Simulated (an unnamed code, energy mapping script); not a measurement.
## MnSb in the zinc-blende structure: energy mapping under PBE+U (1 eV)

How strongly do the moments of MnSb in the zinc-blende structure couple under PBE+U (1 eV)? The plan is to run several orders and fit a Heisenberg model.

Method: PBE with U = 1 eV on Mn d, ortho-atomic projectors; plane waves, U on orthogonalised atomic orbitals unless named otherwise, collinear spin, no spin–orbit coupling, in the unnamed code.

## (1) The starting structure

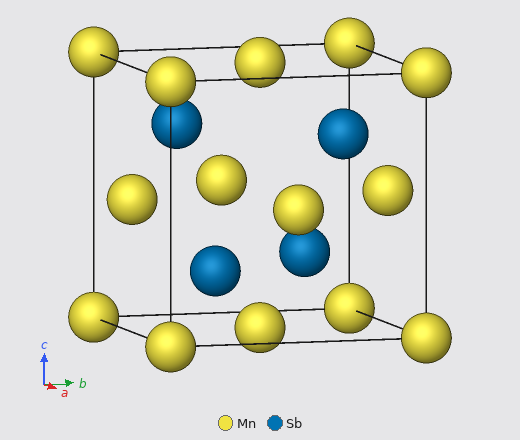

The cell as given, slightly off an axis (manganese yellow, antimony blue). This picture shows the conventional cell, with its axes. Some periodic images of atoms are drawn too.

Structure file:

```cif
data_structure
_symmetry_space_group_name_H-M 'F-43m'
_symmetry_Int_Tables_number 216
_cell_length_a 6.2793
_cell_length_b 6.2793
_cell_length_c 6.2793
_cell_angle_alpha 90.000
_cell_angle_beta 90.000
_cell_angle_gamma 90.000
_cell_volume 247.59
loop_
_atom_site_label
_atom_site_type_symbol
_atom_site_symmetry_multiplicity
_atom_site_Wyckoff_symbol
_atom_site_fract_x
_atom_site_fract_y
_atom_site_fract_z
_atom_site_occupancy
Mn1 Mn 4 a 0.00000 0.00000 0.00000 1
Sb1 Sb 4 d 0.25000 0.25000 0.75000 1
```

This cell was built for the study (zincblende prototype, lattice guessed from radii), not taken from an experiment; the compound need not form in this structure.

The cell was relaxed beforehand in the unnamed code under PBEsol with U = 4 eV on Mn d, ortho-atomic projectors, from parallel moments.

A Hubbard U penalises fractional filling of the shell. It raises the cost of virtual hops to the neighbours, so couplings that rest on such hops usually weaken.

## (2) Which atoms carry moments

One run in the crystal's own cell, under PBE with U = 3.2 eV on Mn d, ortho-atomic projectors, shows which elements keep a moment. Transition or f elements with 0.3 μB or more enter the spin model; moments induced on other atoms do not.

Input file input.yaml:

```yaml
crystal:
  lattice:
    - [0.0, 3.139640117, 3.139640117]
    - [3.139640117, 0.0, 3.139640117]
    - [3.139640117, 3.139640117, 0.0]
  atoms:
    - { symbol: Mn, position: [0.0, 0.0, 0.0], spin: 3.5 }
    - { symbol: Sb, position: [0.25, 0.25, 0.25] }
magnetization:
  spin_polarized: true
kpoints:
  mp_grid: { grid: [11, 11, 11] }
hamiltonian:
  xc: pbe
  hubbard:
    sites: [{ species: Mn, l: d, u_eff: 3.2 }]
    projectors: ortho-atomic
scf:
  occupations: { method: fermi_dirac, width: 0.1 }
output:
  eigenvalues: true
```

The run is started by

```console
> dft run input.yaml --threads 4 --pin off --max-ram 8192MiB --backend cpu --events-out ev --progress --plain --runs-dir out
```

Numbers of over 12 decimals in the logs are rounded to 6 here.

The log of the run:

```text
Engine: dft, aarch64-unknown-linux-gnu
Pseudopotentials: kind: paw
Pseudopotential: Mn, paw, valence charge 15, recommended cutoff 420 eV (normal), Mn.paw
Pseudopotential: Sb, paw, valence charge 15, recommended cutoff 420 eV (normal), Sb.paw
Functional definition: PBE
  parameter kappa = 0.804
  parameter beta = 0.066725
  exchange = pbe_x(kappa = kappa, mu = beta*pi^2/3)
  correlation = pbe_c(beta = beta)
Crystal: 2 atoms, lattice volume = 61.897 Å³
Basis set: ecut = 420 eV, 1243 PW (Γ)
Bands: 21, of which v1, the nominal top of the filled ones, is band 15 counted from 1 (14 counted from 0)
Symmetry: 24 space group operations
Space group: F-43m (ITA 216), of the structure as read, at distance tolerance 4.0e-5 Å
Magnetic group: BNS 216.74 (UNI 1576), of the structure as read, at distance tolerance 4.0e-5 Å
k-points: 56 of 1331 (time reversal used)
Non-local potential: Mn, projectors of the file, l = 0: 3, l = 1: 2, l = 2: 3, l = 3: 1
Non-local potential: Sb, projectors of the file, l = 0: 2, l = 1: 2, l = 2: 2, l = 3: 2
PAW form: soft (Blöchl's): semilocal exchange-correlation on the pseudo side does not see the compensation charge
PAW one-centre angular grid: Mn, 590 points (default); XC on 64 Gauss nodes
PAW one-centre angular grid: Sb, 590 points (default); XC on 64 Gauss nodes
Initial density: superposition of atomic densities (chi_scale 0.1, normalization cell)
Starting moments: Σ|m| = 3.5 μB on 1 of 2 sites
Initial wavefunctions: pseudopotential atomic-orbital guess
Functional: x = pbe(κ = 0.804, μ = 0.219515), c = pbe(β = 0.066725)
iter 1 solved again at ethr=1.90e-3 eV; its pass at ethr=3.10e-3 eV (dr2=5.69e-1 eV) is discarded
SCF iter   1: F=—  HF=-10380.774875 eV  |F-HF|=—  |Δ(HF+E_count)|=         —  Δρ=5.06e-2 (↑5.06e-2 ↓3.05e-2)  dr2=5.70e-1  dr2_m=8.52e-1  M=4.001 μB ∫|m|=4.553 μB  β_m=1.00  ethr=1.90e-3  ⟨swp⟩=1.0  Hψ=13722  notcnv=0
preconditioner: auto → Kerker (q_TF=auto, 2.418 Å⁻¹)  [metal: Δε(μ)=0.042 eV  Ē_g=7.521 eV  σ=0.100 eV  W_gap=0.10  n_scr=14 (ndim 8)  ℏωp=16.3 eV  f_vac=0.023  D(μ)=0.83/eV (n_scr^D=0)]
spin=Collinear: Kerker preconditioning applied to the charge; magnetization (m = ρ↑ − ρ↓) channel mixes plain (no charge-response kernel on spin).
SCF iter   2: F=—  HF=-10380.926487 eV  |F-HF|=—  |Δ(HF+E_count)|=   1.52e-1  Δρ=1.06e-2 (↑9.69e-3 ↓1.06e-2)  dr2=1.58e-1  dr2_m=2.62e-2  M=4.001 μB ∫|m|=4.853 μB  β_m=1.00  ethr=1.90e-3  ⟨swp⟩=2.4  Hψ=3667  notcnv=0
SCF iter   3: F=—  HF=-10381.174283 eV  |F-HF|=—  |Δ(HF+E_count)|=   2.48e-1  Δρ=6.39e-3 (↑5.94e-3 ↓6.39e-3)  dr2=1.02e-1  dr2_m=2.92e-3  M=4.000 μB ∫|m|=4.945 μB  β_m=1.00  ethr=5.26e-4  ⟨swp⟩=1.8  Hψ=2993  notcnv=0  defer=3
[...]
SCF iter   9: F=—  HF=-10381.498525 eV  |F-HF|=—  |Δ(HF+E_count)|=   1.37e-2  Δρ=1.23e-3 (↑1.23e-3 ↓1.74e-4)  dr2=4.73e-4  dr2_m=2.52e-4  M=4.001 μB ∫|m|=5.067 μB  β_m=0.60  ethr=4.01e-7  ⟨swp⟩=2.5  Hψ=4177  notcnv=0  defer=3
SCF iter  10: F=—  HF=-10381.498406 eV  |F-HF|=—  |Δ(HF+E_count)|=   1.19e-4  Δρ=3.48e-4 (↑2.08e-4 ↓3.48e-4)  dr2=5.06e-5  dr2_m=4.09e-5  M=4.001 μB ∫|m|=5.071 μB  β_m=0.78  ethr=4.01e-7  ⟨swp⟩=2.0  Hψ=4679  notcnv=0  defer=3
SCF iter  11: F=—  HF=-10381.498434 eV  |F-HF|=—  |Δ(HF+E_count)|=   2.87e-5  Δρ=4.89e-5 (↑2.76e-5 ↓4.89e-5)  dr2=5.54e-6  dr2_m=3.80e-7  M=4.001 μB ∫|m|=5.072 μB  β_m=0.89  ethr=1.69e-7  ⟨swp⟩=2.0  Hψ=2775  notcnv=0  defer=3
SCF iter  12: F=—  HF=-10381.498436 eV  |F-HF|=—  |Δ(HF+E_count)|=   1.70e-6  Δρ=1.44e-5 (↑1.23e-5 ↓1.44e-5)  dr2=8.95e-7  dr2_m=1.05e-8  M=4.001 μB ∫|m|=5.072 μB  β_m=0.94  ethr=1.85e-8  ⟨swp⟩=2.0  Hψ=2876  notcnv=0  defer=3
SCF iter  13: F=—  HF=-10381.498437 eV  |F-HF|=—  |Δ(HF+E_count)|=   8.11e-7  Δρ=5.87e-6 (↑5.09e-6 ↓5.87e-6)  dr2=1.63e-7  dr2_m=9.90e-10  M=4.001 μB ∫|m|=5.072 μB  β_m=0.97  ethr=2.98e-9  ⟨swp⟩=2.0  Hψ=2803  notcnv=0  defer=3
SCF iter  14: F=-10381.498437 eV  HF=-10381.498437 eV  |F-HF|=1.33e-8  |Δ(HF+E_count)|=   1.49e-7  Δρ=3.72e-6 (↑3.72e-6 ↓3.03e-6)  dr2=3.13e-8  dr2_m=1.57e-10  M=4.001 μB ∫|m|=5.072 μB  ethr=3.33e-10  ⟨swp⟩=3.5  Hψ=6269  notcnv=0
SCF 1 converged in 14 iterations: F = -10381.498437 eV  dr2 = 3.13e-8
[...]
SCF converged after 14 iterations
Magnetization: 4.0012 μB (17.0006 up, 12.9994 down)
Absolute magnetization: 5.0765 μB (∫|ρ↑−ρ↓|, with the PAW one-centre terms)
Spin contamination: 0.5263 ħ² per cell (⟨S²⟩ above its minimum at these occupations)
Per-site moments (μB) at R_I (Å): [(4.268902, 1.121591), (-0.288395, 1.121591)]
Free energy (F): -10381.498437 eV
Harris-Foulkes:  -10381.498437 eV  (|F-HF|=1.33e-8)
Internal energy: -10381.472088 eV  (E = F + TS)
E sigma→0 (E₀):  -10381.485262 eV
Entropy (-TS):   -0.026349 eV (-13.175 meV/atom)
Fermi energy:    6.780099 eV
--- Per-component energies (eV) ---
  E_band       = -574.742269
  E_kinetic    = 503.730382
  E_local      = -4534.388209  (includes V_loc(G=0)·N_el)
  E_nonlocal   = 613.421738
  E_hartree    = 1944.158736
  E_xc         = -248.310283
  E_vxc        = -236.598536  (∫ρ·V_xc dr)
  E_hubbard    = 0.744621  (on-site DFT+U / exact-exchange correction)
  E_vhub       = -7.076065  (the Hubbard potential's part of the band-sum identity)
  E_paw        = -5881.402866  (= ΣΔE_a)
  E_vpaw       = -802.155411  (= ΣTr[D̂ρ^β])
  E_aug_tail   = -0.000011  (compensation charges beyond the density's cutoff)
  E_ewald      = -2779.426196
  E_smearing   = -0.026349  (= −TS)
  E_closure    = -0.000000  (closes the sum)
  Σ components = -10381.498437   (vs F -10381.498437, Δ=0.00e0)
--- Band table (eV; the first three rows and the last of 112) ---
  k-point 0 ↑: bands = [... 11 lower, 1.8034, 1.8034, 2.1300, 2.1300, 8.9645, 8.9645, 8.9645, 9.8280, ... 2 higher]
  k-point 1 ↑: bands = [... 11 lower, 1.8149, 1.8149, 2.1283, 2.1283, 8.0100, 8.8243, 8.8243, 10.3896, ... 2 higher]
  k-point 2 ↑: bands = [... 11 lower, 1.8422, 1.8422, 2.1285, 2.1285, 6.6572, 8.5066, 8.5066, 10.5753, ... 2 higher]
  k-point 55 ↓: bands = [... 11 lower, 4.6048, 5.4554, 8.2617, 8.7771, 9.1627, 9.2971, 9.7652, 12.8383, ... 2 higher]
Occupation matrices written to <dir>
```

Elapsed: 6 s, on 4 threads of Arm Neoverse V1, shared host; peak memory 0.48 GiB.

Spin moment in the sphere by atom:

```tsv
atom	spin moment in the sphere (μB)
Mn1	4.27
Sb2	-0.29
```

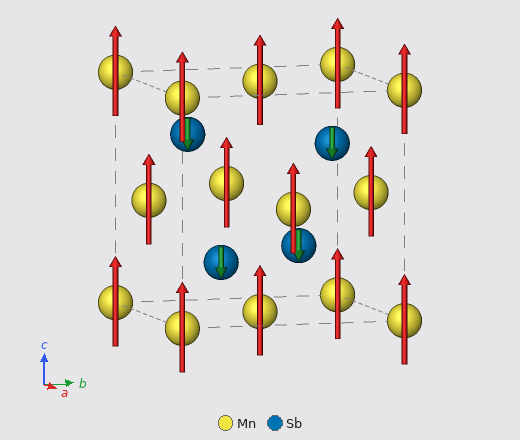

Spin moment in the sphere as arrows, the longest 4.27 μB. Up and down stand for the sign. Arrows give size and sign along the axis of quantisation, drawn up and down the page. Each arrow also spans its atom, so small moments look longer than they are. The two directions have two colours. Some periodic images of atoms are drawn too.

The run ends ferromagnetic; Mn carries the moments.

## (3) One set of occupation matrices for all orders

A corrected shell can settle in several orbital fillings. One parallel run, with an occupation width a fifth wider than the orders use, therefore is to supply the occupation matrices. All orders start from them.

input.yaml, the sections that differ from step 2:

```yaml
hamiltonian:
  xc: pbe
  hubbard:
    sites: [{ species: Mn, l: d, u_eff: 1.0 }]
    projectors: ortho-atomic
scf:
  occupations: { method: fermi_dirac, width: 0.12 }
# crystal, magnetization, kpoints, output: as in step 2
```

The log of the run:

```text
[...]
Crystal: 2 atoms, lattice volume = 61.897 Å³
Basis set: ecut = 420 eV, 1243 PW (Γ)
Bands: 21, of which v1, the nominal top of the filled ones, is band 15 counted from 1 (14 counted from 0)
Symmetry: 24 space group operations
[...]
k-points: 56 of 1331 (time reversal used)
[...]
Starting moments: Σ|m| = 3.5 μB on 1 of 2 sites
[...]
SCF iter   1: F=—  HF=-10381.746114 eV  |F-HF|=—  |Δ(HF+E_count)|=         —  Δρ=4.47e-2 (↑4.47e-2 ↓1.69e-2)  dr2=1.61e0  dr2_m=3.06e-1  M=3.783 μB ∫|m|=4.120 μB  β_m=1.00  ethr=3.10e-3  ⟨swp⟩=5.5  Hψ=10400  notcnv=0
[...]
SCF iter  15: F=-10382.106974 eV  HF=-10382.106974 eV  |F-HF|=7.17e-10  |Δ(HF+E_count)|=   1.36e-8  Δρ=1.48e-6 (↑1.32e-6 ↓1.48e-6)  dr2=4.71e-9  dr2_m=2.21e-11  M=3.999 μB ∫|m|=4.740 μB  ethr=2.11e-10  ⟨swp⟩=1.0  Hψ=5883  notcnv=0
SCF 1 converged in 15 iterations: F = -10382.106974 eV  dr2 = 4.71e-9
[...]
SCF converged after 15 iterations
an eigenvalue changed by more than its tolerance at an iteration that met the thresholds in force, so the SCF went on 1 time: the last check found none over its tolerance
Magnetization: 3.9989 μB (16.9994 up, 13.0006 down)
Absolute magnetization: 4.7448 μB (∫|ρ↑−ρ↓|, with the PAW one-centre terms)
[...]
Per-site moments (μB) at R_I (Å): [(4.064185, 1.121591), (-0.212037, 1.121591)]
Free energy (F): -10382.106974 eV
[...]
Internal energy: -10382.068593 eV  (E = F + TS)
E sigma→0 (E₀):  -10382.087784 eV
Entropy (-TS):   -0.038381 eV (-19.191 meV/atom)
Fermi energy:    6.851133 eV
[...]
--- Band table (eV; the first three rows and the last of 112) ---
  k-point 0 ↑: bands = [... 11 lower, 3.0384, 3.0384, 3.4998, 3.4998, 9.0406, 9.0406, 9.0406, 9.8159, ... 2 higher]
  k-point 1 ↑: bands = [... 11 lower, 3.0514, 3.0514, 3.4979, 3.4979, 8.1079, 8.8990, 8.8990, 10.3753, ... 2 higher]
  k-point 2 ↑: bands = [... 11 lower, 3.0828, 3.0828, 3.4977, 3.4977, 6.8183, 8.5777, 8.5777, 10.5679, ... 2 higher]
  k-point 55 ↓: bands = [... 11 lower, 4.5489, 5.4534, 7.5565, 7.9921, 8.3695, 8.4955, 9.0074, 12.7992, ... 2 higher]
Occupation matrices written to <dir>
```

It took 6.5 s on 4 threads; peak memory 0.48 GiB; 24 s of CPU time.

Read from the output:

```yaml
final_state: ferromagnetic
electrons_in_the_corrected_shells: 5.458 e
largest_moment: 4.064 μB
```

## (4) Parallel start in cell A (4 atoms)

The parallel order is the zero of energy for this cell and mesh.

Input file input.yaml:

```yaml
crystal:
  lattice:
    - [0.0, -3.139640117, -3.139640117]
    - [-3.139640117, 0.0, -3.139640117]
    - [3.139640117, 3.139640117, -6.279280234]
  atoms:
    - { symbol: Mn, position: [0.5, 0.5, 0.5], spin: 3.5 }
    - { symbol: Mn, position: [0.0, 0.0, 0.0], spin: 3.5 }
    - { symbol: Sb, position: [0.125, 0.125, 0.625] }
    - { symbol: Sb, position: [0.625, 0.625, 0.125] }
magnetization:
  spin_polarized: true
kpoints:
  mp_grid: { grid: [11, 11, 11] }
hamiltonian:
  xc: pbe
  hubbard:
    sites:
      - { species: Mn, l: d, u_eff: 1.0 }
      - { site: 0, l: d, u_eff: 1.0, starting_ns: [{ spin: up, occupation_matrix: mn1_major }, { spin: down, occupation_matrix: mn1_minor }] }
      - { site: 1, l: d, u_eff: 1.0, starting_ns: [{ spin: up, occupation_matrix: mn1_major }, { spin: down, occupation_matrix: mn1_minor }] }
    projectors: ortho-atomic
    occupation_matrices:
      mn1_major:
        matrix:
          - [0.988, 0.0, 0.0, 0.0, 0.0]
          - [0.0, 0.962, 0.0, 0.0, 0.0]
          - [0.0, 0.0, 0.962, 0.0, 0.0]
          - [0.0, 0.0, 0.0, 0.988, 0.0]
          - [0.0, 0.0, 0.0, 0.0, 0.962]
      mn1_minor:
        matrix:
          - [0.048, 0.0, 0.0, 0.0, 0.0]
          - [0.0, 0.166, 0.0, 0.0, 0.0]
          - [0.0, 0.0, 0.166, 0.0, 0.0]
          - [0.0, 0.0, 0.0, 0.048, 0.0]
          - [0.0, 0.0, 0.0, 0.0, 0.166]
scf:
  occupations: { method: fermi_dirac, width: 0.1 }
output:
  eigenvalues: true
  write_density: true
  write_potential: true
  elf: true
  volumetric_format: npy
```

The log of the run:

```text
[...]
Crystal: 4 atoms, lattice volume = 123.794 Å³
Basis set: ecut = 420 eV, 2437 PW (Γ)
Bands: 41, of which v1, the nominal top of the filled ones, is band 30 counted from 1 (29 counted from 0)
Symmetry: 12 space group operations
[...]
k-points: 146 of 1331 (time reversal used)
[...]
Starting moments: Σ|m| = 7 μB on 2 of 4 sites
[...]
SCF iter   1: F=—  HF=-20763.549979 eV  |F-HF|=—  |Δ(HF+E_count)|=         —  Δρ=4.60e-2 (↑4.60e-2 ↓1.75e-2)  dr2=3.03e0  dr2_m=7.26e-1  M=7.712 μB ∫|m|=8.328 μB  β_m=1.00  ethr=3.10e-3  ⟨swp⟩=6.7  Hψ=47317  notcnv=0  defer=43
[...]
SCF iter  15: F=-20764.202158 eV  HF=-20764.202158 eV  |F-HF|=3.99e-9  |Δ(HF+E_count)|=   1.96e-8  Δρ=1.64e-6 (↑1.64e-6 ↓1.38e-6)  dr2=1.09e-8  dr2_m=8.41e-11  M=7.999 μB ∫|m|=9.482 μB  ethr=1.53e-10  ⟨swp⟩=1.0  Hψ=29984  notcnv=0
SCF 1 converged in 15 iterations: F = -20764.202158 eV  dr2 = 1.09e-8
[...]
SCF converged after 15 iterations
[...]
Magnetization: 7.9993 μB (33.9997 up, 26.0003 down)
Absolute magnetization: 9.4918 μB (∫|ρ↑−ρ↓|, with the PAW one-centre terms)
[...]
Per-site moments (μB) at R_I (Å): [(4.064733, 1.121591), (4.064733, 1.121591), (-0.212264, 1.121591), (-0.212264, 1.121591)]
Free energy (F): -20764.202158 eV
[...]
Internal energy: -20764.149458 eV  (E = F + TS)
E sigma→0 (E₀):  -20764.175808 eV
Entropy (-TS):   -0.052700 eV (-13.175 meV/atom)
Fermi energy:    6.851114 eV
[...]
--- Specified on-site occupations, and those of the state reported ---
  electrons in the specified blocks: 10.9120 specified, 10.9157 found
  site 0 (l=d) ↓: largest change of an orbital's occupation 0.0004; electrons 0.5940 specified, 0.5951 found; spectral distance 0.0006
[...]
site 0 (l=d) ↑: largest change of an orbital's occupation 0.0003; electrons 4.8620 specified, 4.8628 found; spectral distance 0.0004
[...]
--- Band table (eV; the first three rows and the last of 292) ---
  k-point 0 ↑: bands = [... 26 lower, 3.4989, 3.4989, 3.5711, 3.5711, 3.8677, 7.7861, 7.7861, 9.0403, ... 7 higher]
  k-point 1 ↑: bands = [... 26 lower, 3.4983, 3.4983, 3.5671, 3.5671, 3.9682, 7.8057, 7.8057, 8.7028, ... 7 higher]
  k-point 2 ↑: bands = [... 26 lower, 3.4969, 3.4969, 3.5562, 3.5562, 4.2324, 7.8635, 7.8635, 8.1075, ... 7 higher]
  k-point 145 ↓: bands = [... 26 lower, 7.6032, 7.7632, 8.1161, 8.1829, 8.1982, 8.2990, 8.6402, 8.7457, ... 7 higher]
Occupation matrices written to <dir>
```

Elapsed: 77 s, on 4 threads; peak memory 1.3 GiB; 5 min of CPU time.

Spin moment in the sphere by atom:

```tsv
atom	spin moment in the sphere (μB)
Mn1	4.06
Mn2	4.06
Sb3	-0.21
Sb4	-0.21
```

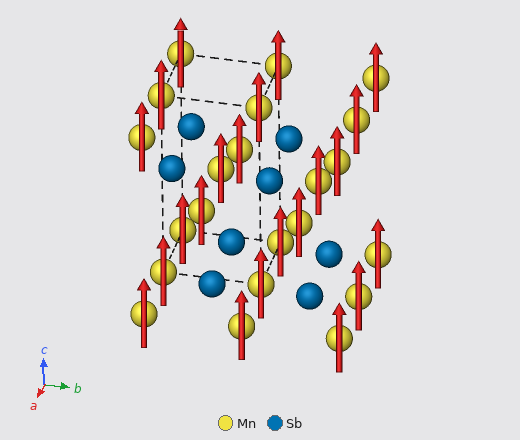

Spin moment in the sphere as arrows, the longest 4.06 μB. Up and down stand for the sign. Arrows give size and sign along the axis of quantisation, drawn up and down the page. 2×2×1 cells are drawn. Some periodic images of atoms are drawn too.

The run ends ferromagnetic.

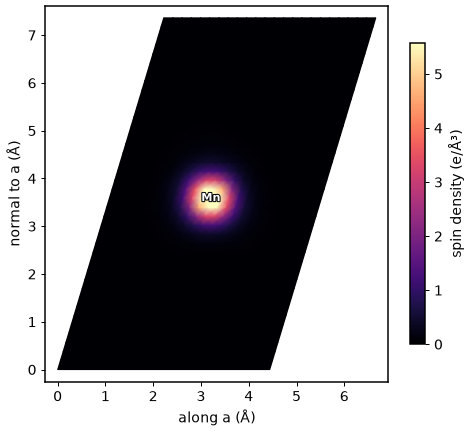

Spin density in the ac plane at fractional y = 0.000, with atoms of Mn within 0.2 Å of it. The map starts off the cell's origin, so that atoms lie inside it.

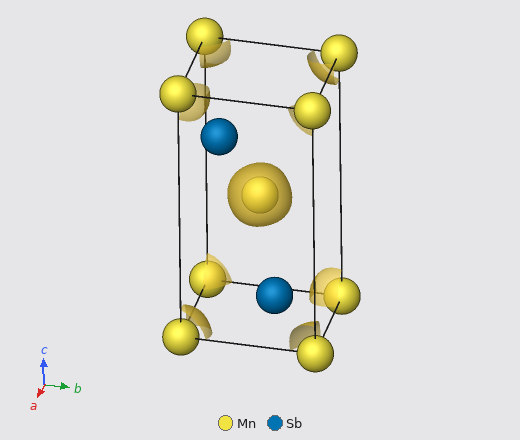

Surface of spin density = 0.34 e/Å³, which holds about 70 % of the integral of its size.

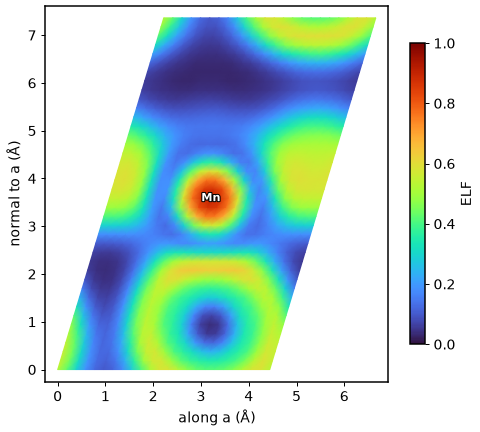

ELF in the ac plane at fractional y = 0.000, with atoms of Mn within 0.2 Å of it. It is the smooth field of the valence electrons, not physical close to the nuclei. The map starts off the cell's origin, so that atoms lie inside it.

[end of part 1 of 3]

[Logs and program files are shortened in this print: banners, set-up blocks, solver, clock and traceback lines can be left out without a mark of their own.]

[Logs are printed without paths, hosts, clocks, repeated set-up lines and the standing remarks that a program may print on its own settings, such as how far it seeks lower states.]

[Hosts, paths, dates, database ids (printed as entryN), source tags and the programs' standing remarks are cut or masked in the printed files.]

[Where a cell is said to come from a database of computed structures, the database is the Materials Project.]
